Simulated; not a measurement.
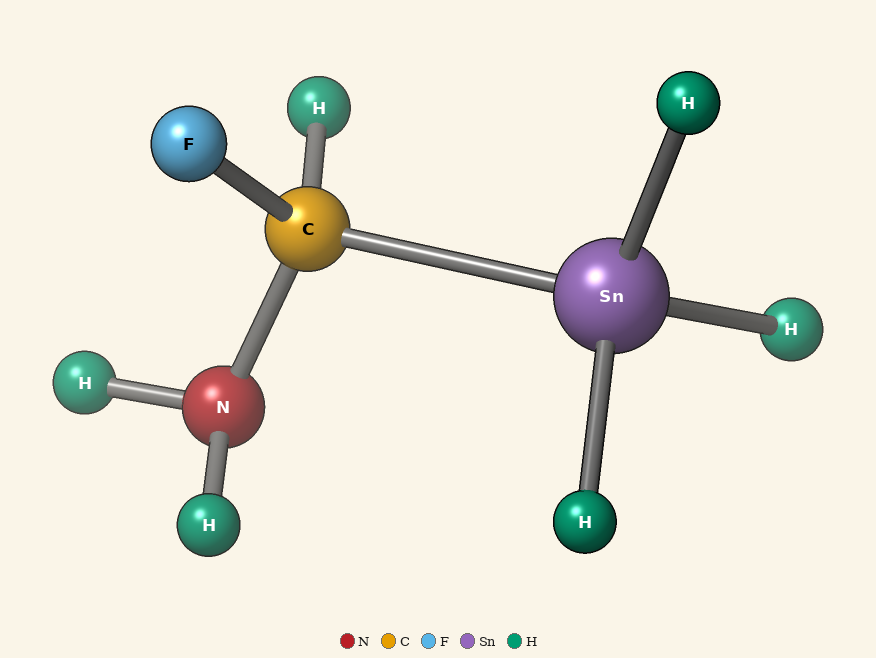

Atoms fade into the background with distance from the viewer. The geometry was computed by an optimisation with PBE-D4/def2-SVP. No frequency run is at hand to confirm it as a minimum.

Which symmetry elements does this geometry have?

Answer. It has no symmetry element but the identity, so the point group is C1. The group has 1 operation. The geometry is chiral, and symmetry allows a dipole moment.

Run time: the calculation behind this (10 atoms in its input) took 27 s of wall time on 4 threads of Arm Neoverse V2. The host was shared, and the program was a development build.
